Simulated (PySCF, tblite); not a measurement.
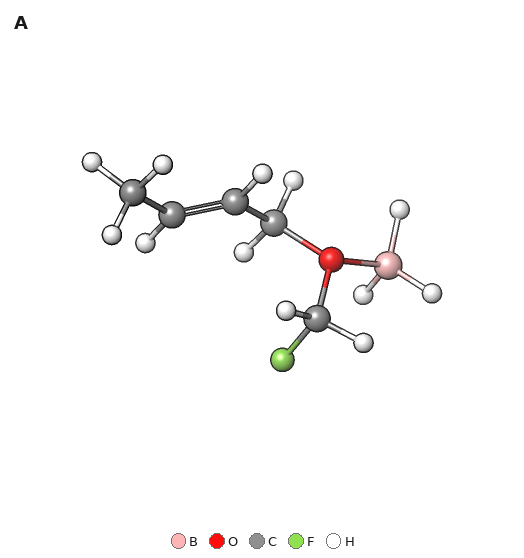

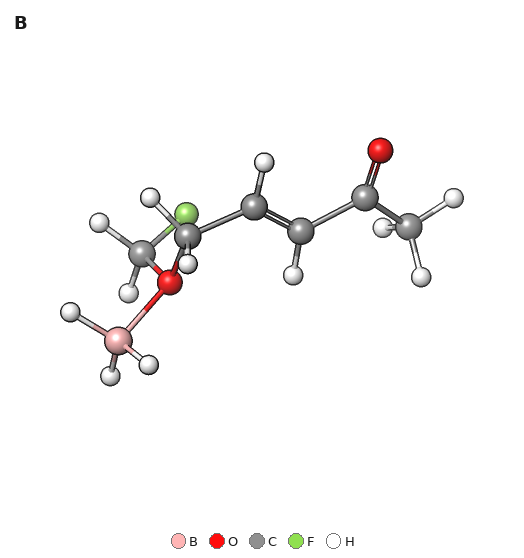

Two related species, optimised with GFN2-xTB; properties computed with PySCF 2.14.0. Both: charge 0, singlet.

Identify both.

A is C5H12BFO ([BH3-][O+](CF)C/C=C/C), B is C6H12BFO2 ([BH3-][O+](CF)C/C=C/C(C)=O).

Compare them. With PBE0/pcSseg-1: dipole moment (D), HOMO–LUMO gap (eV), HOMO energy (Kohn–Sham orbital) (eV), shielding of B (ppm), Hirshfeld charge of B (e), IAO charge of B (e). With GFN2-xTB: mean B–H length (Å), mean B–O length (Å).

```json
{"quantity": "dipole moment (D)", "A": "5.76", "B": "1.82"}
{"quantity": "HOMO–LUMO gap (eV)", "A": "7.49", "B": "5.68"}
{"quantity": "HOMO energy (Kohn–Sham orbital) (eV)", "A": "−7.99", "B": "−7.51"}
{"quantity": "shielding of B (ppm)", "A": "96.5", "B": "98.4"}
{"quantity": "Hirshfeld charge of B (e)", "A": "−0.06", "B": "−0.05"}
{"quantity": "IAO charge of B (e)", "A": "−0.30", "B": "−0.30"}
{"quantity": "mean B–H length (Å)", "A": "1.185", "B": "1.184"}
{"quantity": "mean B–O length (Å)", "A": "1.688", "B": "1.689"}
```

Each is one conformer, and GFN2-xTB frequency runs at these geometries show minima.

The geometry is semi-empirical. Around B such bond lengths and angles can be off by a tenth of an ångström or more and by several degrees, and values that hang on the shape move with them.

Wall-clock times with 20 to 22 atoms in the input: PBE0/pcSseg-1 NMR shielding in PySCF (2 runs), 63 s to 2.3 min each. They ran on one thread of Intel Xeon or Intel Xeon at 2.5 GHz. The times give a sense of scale. The hosts were shared with other jobs.
